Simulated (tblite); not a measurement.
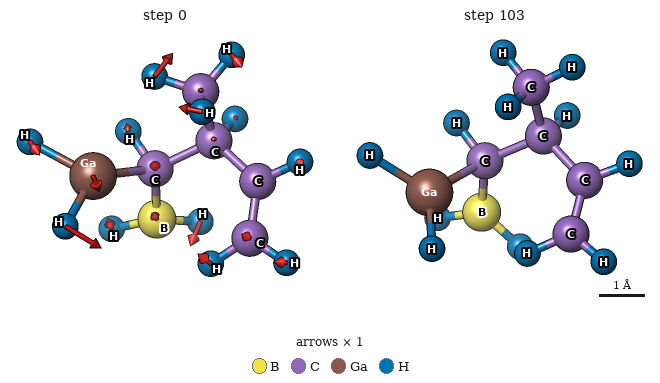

The structure of C5H12BGa before (left) and after (right) a relaxation, at one scale. The red arrows give the displacements, at their true length.

A ball-and-stick model, seen at a tilt.

Method: GFN2-xTB geometry optimisation, gas phase in tblite 0.8.0. 

What changed between the two?

Answer. An H atom moves most after the best rigid fit: 0.98 Å. By element the largest moves are H 0.98 Å, Ga 0.47 Å, C 0.31 Å, B 0.27 Å. Near-neighbour distances that change, for instance: Ga–H 1.654 → 1.599 Å, Ga–H 1.550 → 1.591 Å, C–H 1.137 → 1.103 Å, C–Ga 2.060 → 2.085 Å. Bond angles that change, for instance: B–C–Ga 117.4° → 100.6°, H–Ga–H 96.2° → 110.3°, B–C–C 115.5° → 123.1°. Among other motions, groups turn about C–C by about 30°. The energy falls by 22.2 kcal/mol in 103 geometry steps. The run took 0.85 s on 1 thread of AMD EPYC 7R43 64-Core Processor (shared host).
